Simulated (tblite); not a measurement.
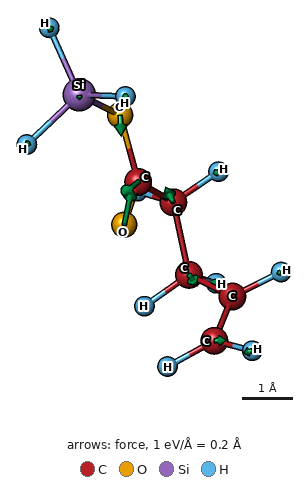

Starting geometry of C₅H₁₀O₂Si with the computed forces as green arrows. The picture is a ball-and-stick view, seen from a free direction.

The calculation used GFN2-xTB geometry optimisation, gas phase (tblite). 

Q: Is this structure relaxed? If not, where do the atoms go?

A: It isn't relaxed: the largest force vector, on an O atom, is 4.99 eV/Å. The final displacements have little in common with the starting forces (cosine between the two patterns 0.20). The largest move after the best rigid fit is that of an H atom, 2.71 Å. By element the largest moves are H 2.71 Å, O 1.95 Å, C 0.88 Å, Si 0.88 Å. Among the contacts that change: C–O 1.402 → 1.325 Å, C–O 1.279 → 1.202 Å, O–Si 1.738 → 1.661 Å, C–H 1.139 → 1.090 Å. Among the angles between lasting bonds that change: O–Si–H 110.1° → 97.6°, C–C–H 114.3° → 122.0°, C–C–O 119.2° → 112.9°. Among other motions, groups turn about C–C by about 85°. The energy falls by 18.7 kcal/mol in 245 geometry steps. The run took 1.7 s on 1 thread of Arm Neoverse V1, on a shared host.
